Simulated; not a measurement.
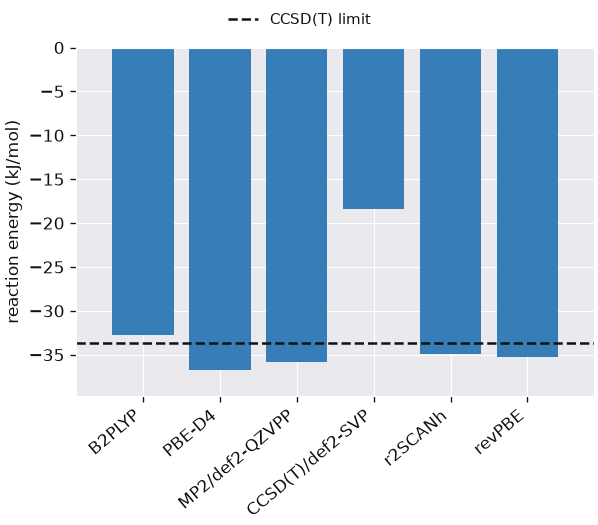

Electronic reaction energy of C₄H₈Cl₂ (CC(Cl)CCCl) + SiH₂ICl (Cl[SiH2]I) → CH₃Cl₂ISi (ClC[SiH](Cl)I) + C₃H₇Cl (CC(C)Cl) (SMILES in brackets) at several levels (functionals in def2-TZVPP unless a basis is named), isolated molecules at PBE0-D4 triple-zeta geometries, minima by their frequencies, no zero-point or thermal terms. The line is frozen-core CCSD(T) at the basis limit (MP2 extrapolated from triple and quadruple zeta, plus CCSD(T) less MP2 in a smaller set). B2PLYP holds a correlation term that converges slowly with the basis, so part of the distance to the limit is basis error. No dispersion term is added to B2PLYP, r2SCANh and revPBE. The distance of MP2/def2-QZVPP and CCSD(T)/def2-SVP to the limit includes basis error. Core potentials past Kr.

Q: Which level comes closest to the line (CCSD(T) limit), and which misses most?

A: Closest B2PLYP (−32.8 kJ/mol), against −33.7 kJ/mol; farthest CCSD(T)/def2-SVP (−18.4 kJ/mol).

Q: Give the values.

A:
```
           level  kJ/mol  less CCSD(T) limit
          B2PLYP   −32.8                 0.9
          PBE-D4   −36.7                −3.0
  MP2/def2-QZVPP   −35.9                −2.2
CCSD(T)/def2-SVP   −18.4                15.3
         r2SCANh   −35.0                −1.3
          revPBE   −35.3                −1.6
   CCSD(T) limit   −33.7                 0.0
```

Caveats: outer-core shells are correlated without core-valence functions, which makes the correlated values less sure; spin-orbit coupling is left out, and with I it can shift these values; one conformer of each flexible molecule.
